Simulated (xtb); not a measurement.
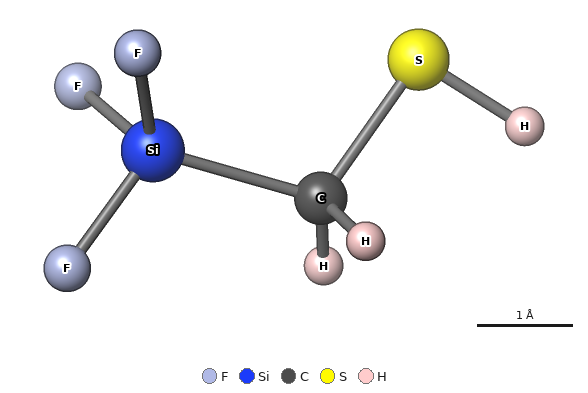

The structure as given in the input (ball-and-stick view, seen at a tilt).

## Run report: CH₃F₃SSi (charge −1), geometry relaxation (part 1 of 4)

CH₃F₃SSi, charge −1, multiplicity 2, computed with GFN2-xTB, ALPB solvent thf (xtb 6.7.1 later snapshot).

The geometry was optimised with GFN2-xTB/ALPB(thf).

## Input (mol.xyz)
```
9
start
F      0.44451    -2.21654    -0.47595
Si     0.68432    -0.67527    -0.76078
F      2.22082    -0.44901    -0.44081
F      0.58736    -0.54640    -2.34242
C     -0.49347     0.49404     0.11980
S     -0.36863     0.32320     1.95888
H     -0.26458     1.53113    -0.12535
H     -1.52698     0.28433    -0.15565
H     -1.28332     1.25452     2.22229
```

Hardware: 1 thread of Arm Neoverse V1, 24 GiB of memory available, shared host.

Run as:
```bash
xtb mol.xyz --alpb thf --ohess tight --gfn 2 --chrg -1 -u 1 > run.log
```

## Output
```
* xtb version 6.7.1
   ID    Z sym.   atoms
    1    9 F      1, 3, 4
    2   14 Si     2
    3    6 C      5
    4   16 S      6
    5    1 H      7-9

           -------------------------------------------------
          |                Calculation Setup                |
           -------------------------------------------------

          program call               : xtb mol.xyz --alpb thf --ohess tight --gfn 2 --chrg -1 -u 1
          coordinate file            : mol.xyz
          omp threads                :                     1

           -------------------------------------------------
          |                 G F N 2 - x T B                 |
           -------------------------------------------------

      * Hamiltonian:
        H0-scaling (s, p, d)           1.850000    2.230000    2.230000
        zeta-weighting                 0.500000
      * Dispersion:
        s8                             2.700000
        a1                             0.520000
        a2                             5.000000
        s9                             5.000000
      * Repulsion:
        kExp                           1.500000    1.000000
        rExp                           1.000000
      * Coulomb:
        alpha                          2.000000
        third order                    shell-resolved
        anisotropic                    true
        a3                             3.000000
        a5                             4.000000
        cn-shift                       1.200000
        cn-exp                         4.000000
        max-rad                        5.000000

      * Solvation model:               ALPB
        Solvent                        thf
        Parameter file                 internal GFN2-xTB/ALPB
        Dielectric constant                7.6000E+00
        Reference state                gsolv [1 M gas/solution]
        Free energy shift                  5.3248E-03 Eh       3.3414E+00 kcal/mol
        Temperature                        2.9815E+02 K
        Density                            8.8300E-01 kg/L
        Solvent mass                       7.2106E+01 g/mol
        Interaction kernel             P16
        Born radius scaling (c1)           1.7311E+00
        Born radii integrator          GBOBC
        Born offset                        0.0000E+00 a0       0.0000E+00 AA
        H-bond correction              true
        Ion screening                  false
        Surface tension                    1.0000E-05 Eh       1.5569E+01 dyn/cm
        Grid points                               230 per atom

          ...................................................
          :                      SETUP                      :
          :.................................................:
          :  # basis functions                  39          :
          :  # atomic orbitals                  37          :
          :  # shells                           17          :
          :  # electrons                        39          :
          :  max. iterations                   250          :
          :  Hamiltonian                  GFN2-xTB          :
          :  restarted?                      false          :
          :  GBSA solvation                   true          :
          :  PC potential                    false          :
          :  electronic temp.          300.0000000     K    :
          :  accuracy                    1.0000000          :
          :  -> integral cutoff          0.2500000E+02      :
          :  -> integral neglect         0.1000000E-07      :
          :  -> SCF convergence          0.1000000E-05 Eh   :
          :  -> wf. convergence          0.1000000E-03 e    :
          :  Broyden damping             0.4000000          :
          :  net charge                         -1          :
          :  unpaired electrons                  1          :
          ...................................................

 iter      E             dE          RMSdq      gap      omega  full diag
   1    -23.1948138 -0.231948E+02  0.667E+00    1.66       0.0  T
   2    -23.2851163 -0.903025E-01  0.463E+00    0.87       1.0  T
   3    -23.2939802 -0.886389E-02  0.256E+00    1.15       1.0  T
   4    -23.2389506  0.550296E-01  0.326E+00    0.18       1.0  T
   5    -23.2991107 -0.601601E-01  0.131E+00    0.56       1.0  T
   6    -23.3003716 -0.126090E-02  0.726E-01    0.96       1.0  T
   7    -23.3006968 -0.325177E-03  0.599E-01    0.93       1.0  T
   8    -23.3016163 -0.919543E-03  0.402E-01    0.85       1.0  T
   9    -23.3016502 -0.338743E-04  0.354E-01    0.84       1.0  T
  10    -23.3017561 -0.105892E-03  0.286E-01    0.83       1.0  T
  11    -23.3018392 -0.830675E-04  0.212E-01    0.81       1.0  T
  12    -23.3019381 -0.988955E-04  0.755E-02    0.77       1.0  T
  13    -23.3019478 -0.972617E-05  0.570E-03    0.75       5.8  T
  14    -23.3019477  0.102934E-06  0.106E-02    0.75       3.2  T
  15    -23.3019479 -0.222638E-06  0.695E-04    0.75      47.9  T
  16    -23.3019479 -0.811315E-09  0.215E-04    0.75     154.9  T

   *** convergence criteria satisfied after 16 iterations ***

         #    Occupation            Energy/Eh            Energy/eV
      -------------------------------------------------------------
         1        2.0000           -0.8909975             -24.2453
       ...           ...                  ...                  ...
        14        2.0000           -0.4940172             -13.4429
        15        2.0000           -0.4464377             -12.1482
        16        2.0000           -0.4317461             -11.7484
        17        2.0000           -0.3952694             -10.7558
        18        2.0000           -0.3813463             -10.3770
        19        2.0000           -0.2921429              -7.9496
        20        1.0000           -0.1412995              -3.8450 (HOMO)
        21        0.0000           -0.1135656              -3.0903 (LUMO)
        22                         -0.1091159              -2.9692
        23                         -0.0567881              -1.5453
        24                         -0.0352340              -0.9588
        25                          0.0531766               1.4470
       ...                                ...                  ...
        37                          1.0561836              28.7402
      -------------------------------------------------------------
                  HL-Gap            0.0277339 Eh            0.7547 eV
             Fermi-level           -0.1720791 Eh           -4.6825 eV

 SCC (total)                   0 d,  0 h,  0 min,  0.008 sec
 SCC setup                      ...        0 min,  0.000 sec (  2.388%)
 Dispersion                     ...        0 min,  0.000 sec (  0.365%)
 classical contributions        ...        0 min,  0.000 sec (  0.085%)
 integral evaluation            ...        0 min,  0.001 sec ( 11.727%)
 iterations                     ...        0 min,  0.005 sec ( 63.295%)
 molecular gradient             ...        0 min,  0.002 sec ( 20.643%)
 printout                       ...        0 min,  0.000 sec (  1.332%)

         :::::::::::::::::::::::::::::::::::::::::::::::::::::
         ::                     SUMMARY                     ::
         :::::::::::::::::::::::::::::::::::::::::::::::::::::
         :: total energy             -23.197147194014 Eh    ::
         :: w/o Gsasa/hb/shift       -23.193719748359 Eh    ::
         :: gradient norm              0.143908405519 Eh/a0 ::
         :: HOMO-LUMO gap              0.754679094730 eV    ::
         ::.................................................::
         :: SCC energy               -23.301944209576 Eh    ::
         :: -> isotropic ES            0.164693443232 Eh    ::
         :: -> anisotropic ES         -0.009519141659 Eh    ::
         :: -> anisotropic XC         -0.003579881664 Eh    ::
         :: -> dispersion             -0.006732994179 Eh    ::
         :: -> Gsolv                  -0.070244277729 Eh    ::
         ::    -> Gelec               -0.066816832073 Eh    ::
         ::    -> Gsasa               -0.008203835692 Eh    ::
         ::    -> Ghb                 -0.000548425408 Eh    ::
         ::    -> Gshift               0.005324815444 Eh    ::
         :: repulsion energy           0.104797015562 Eh    ::
         :: add. restraining           0.000000000000 Eh    ::
         :: total charge              -1.000000000000 e     ::
         :::::::::::::::::::::::::::::::::::::::::::::::::::::

      -----------------------------------------------------------
     |                   =====================                   |
     |                        A N C O P T                        |
     |                   =====================                   |
     |               Approximate Normal Coordinate               |
     |                Rational Function Optimizer                |
      -----------------------------------------------------------

          ...................................................
          :                      SETUP                      :
          :.................................................:
          :   optimization level             tight          :
          :   max. optcycles                   200          :
          :   ANC micro-cycles                  20          :
          :   degrees of freedom                21          :
          :.................................................:
          :   RF solver                   davidson          :
          :   write xtbopt.log                true          :
          :   linear?                        false          :
          :   energy convergence         0.1000000E-05 Eh   :
          :   grad. convergence          0.8000000E-03 Eh/α :
          :   maximum RF displ.          1.0000000          :
          :   Hlow (freq-cutoff)         0.1000000E-01      :
          :   Hmax (freq-cutoff)         5.0000000          :
          :   S6 in model hess.         20.0000000          :
          ...................................................

generating ANC from exact Hessian ...
Using Lindh-Hessian (1995)
 Shifting diagonal of input Hessian by    6.1285204110495921E-003
 Lowest  eigenvalues of input Hessian
    0.000000    0.000000    0.000000    0.000000    0.000000    0.000000
    0.010000    0.013042    0.016584    0.028772    0.034308    0.048453
    0.061140    0.065313    0.084864    0.132809    0.200979    0.210972
 Highest eigenvalues
    0.847252    0.969476    1.060927    1.557256    1.970557    1.989239

........................................................................
.............................. CYCLE    1 ..............................
........................................................................

 iter      E             dE          RMSdq      gap      omega  full diag
   1    -23.3019479 -0.233019E+02  0.227E-04    0.75       0.0  T
   2    -23.3019479 -0.283862E-11  0.251E-04    0.75     133.0  T
   3    -23.3019479 -0.127184E-09  0.148E-04    0.75     225.0  T
     SCC iter.                  ...        0 min,  0.001 sec
     gradient                   ...        0 min,  0.002 sec
 * total energy  :   -23.1971472 Eh     change       -0.2057696E-09 Eh
   gradient norm :     0.1439078 Eh/α   predicted     0.0000000E+00 (-100.00%)
   displ. norm   :     0.4199992 α      lambda       -0.3955141E-01
   maximum displ.:     0.2347350 α      in ANC's #10, #2, #8, ...

........................................................................
.............................. CYCLE    2 ..............................
........................................................................

 iter      E             dE          RMSdq      gap      omega  full diag
   1    -23.3189450 -0.233189E+02  0.175E+00    1.70       0.0  T
   2    -23.3205052 -0.156016E-02  0.131E+00    1.76       1.0  T
   3    -23.3205973 -0.921520E-04  0.689E-01    1.83       1.0  T
   4    -23.3207271 -0.129820E-03  0.194E-01    1.80       1.0  T
   5    -23.3207324 -0.526468E-05  0.118E-01    1.85       1.0  T
   6    -23.3207815 -0.490501E-04  0.460E-02    1.81       1.0  T
   7    -23.3207870 -0.555104E-05  0.120E-02    1.82       2.8  T
   8    -23.3207871 -0.727104E-07  0.472E-03    1.82       7.1  T
   9    -23.3207871 -0.269941E-08  0.228E-03    1.82      14.6  T
  10    -23.3207871 -0.936856E-08  0.186E-04    1.82     179.6  T
  11    -23.3207871 -0.106191E-10  0.342E-05    1.82     975.7  T
     SCC iter.                  ...        0 min,  0.003 sec
     gradient                   ...        0 min,  0.002 sec
 * total energy  :   -23.2266221 Eh     change       -0.2947491E-01 Eh
   gradient norm :     0.1001657 Eh/α   predicted    -0.2326412E-01 ( -21.07%)
   displ. norm   :     0.4407316 α      lambda       -0.3001145E-01
   maximum displ.:     0.2452443 α      in ANC's #6, #10, #15, ...

........................................................................
.............................. CYCLE    3 ..............................
........................................................................

 iter      E             dE          RMSdq      gap      omega  full diag
   1    -23.3374198 -0.233374E+02  0.162E+00    2.74       0.0  T
   2    -23.3388864 -0.146665E-02  0.125E+00    2.78       1.0  T
   3    -23.3391428 -0.256360E-03  0.748E-01    2.89       1.0  T
   4    -23.3392855 -0.142735E-03  0.213E-01    2.86       1.0  T
   5    -23.3393513 -0.657478E-04  0.105E-01    2.92       1.0  T
   6    -23.3393903 -0.390874E-04  0.492E-02    2.88       1.0  T
   7    -23.3393953 -0.500126E-05  0.126E-02    2.89       2.6  T
   8    -23.3393954 -0.104690E-06  0.447E-03    2.89       7.5  T
   9    -23.3393955 -0.930399E-08  0.170E-03    2.89      19.6  T
  10    -23.3393955 -0.297563E-08  0.266E-04    2.89     125.2  T
  11    -23.3393955 -0.229292E-10  0.447E-05    2.89     745.0  T
     SCC iter.                  ...        0 min,  0.003 sec
     gradient                   ...        0 min,  0.002 sec
 * total energy  :   -23.2483483 Eh     change       -0.2172616E-01 Eh
   gradient norm :     0.0542895 Eh/α   predicted    -0.1792049E-01 ( -17.52%)
   displ. norm   :     0.4091522 α      lambda       -0.1365076E-01
   maximum displ.:     0.2391228 α      in ANC's #6, #4, #17, ...

........................................................................
.............................. CYCLE    4 ..............................
........................................................................

 iter      E             dE          RMSdq      gap      omega  full diag
   1    -23.3503263 -0.233503E+02  0.880E-01    3.39       0.0  T
   2    -23.3505648 -0.238533E-03  0.691E-01    3.41       1.0  T
   3    -23.3505628  0.198160E-05  0.392E-01    3.46       1.0  T
   4    -23.3507055 -0.142683E-03  0.118E-01    3.46       1.0  T
   5    -23.3507120 -0.644652E-05  0.449E-02    3.49       1.0  T
   6    -23.3507227 -0.106968E-04  0.329E-02    3.47       1.0  T
   7    -23.3507247 -0.199980E-05  0.597E-03    3.47       5.6  T
   8    -23.3507247 -0.706700E-08  0.326E-03    3.47      10.2  T
   9    -23.3507247 -0.132109E-07  0.755E-04    3.47      44.2  T
  10    -23.3507247 -0.437076E-09  0.180E-04    3.47     185.4  T
     SCC iter.                  ...        0 min,  0.003 sec
     gradient                   ...        0 min,  0.002 sec
 * total energy  :   -23.2568202 Eh     change       -0.8471972E-02 Eh
   gradient norm :     0.0346195 Eh/α   predicted    -0.7967989E-02 (  -5.95%)
   displ. norm   :     0.2213824 α      lambda       -0.2979525E-02
   maximum displ.:     0.1322622 α      in ANC's #2, #4, #6, ...

........................................................................
.............................. CYCLE    5 ..............................
........................................................................

 iter      E             dE          RMSdq      gap      omega  full diag
   1    -23.3536367 -0.233536E+02  0.361E-01    3.68       0.0  T
   2    -23.3536664 -0.297097E-04  0.304E-01    3.65       1.0  T
   3    -23.3536643  0.204873E-05  0.167E-01    3.67       1.0  T
   4    -23.3537021 -0.377332E-04  0.577E-02    3.65       1.0  T
   5    -23.3537024 -0.333466E-06  0.130E-02    3.67       2.6  T
   6    -23.3537034 -0.101773E-05  0.107E-02    3.66       3.1  T
   7    -23.3537036 -0.168740E-06  0.235E-03    3.67      14.2  T
   8    -23.3537036 -0.286050E-08  0.813E-04    3.67      41.0  T
   9    -23.3537036 -0.101143E-08  0.221E-04    3.67     150.5  T
     SCC iter.                  ...        0 min,  0.003 sec
     gradient                   ...        0 min,  0.002 sec
 * total energy  :   -23.2589485 Eh     change       -0.2128230E-02 Eh
   gradient norm :     0.0213859 Eh/α   predicted    -0.1562777E-02 ( -26.57%)
   displ. norm   :     0.1879345 α      lambda       -0.1556503E-02
   maximum displ.:     0.1321614 α      in ANC's #2, #4, #17, ...

........................................................................
.............................. CYCLE    6 ..............................
........................................................................
```

The xtb run behind this (9 atoms in its input) took 0.38 s of wall time on one thread of Arm Neoverse V1. The machine was shared with other jobs, which can slow a run.
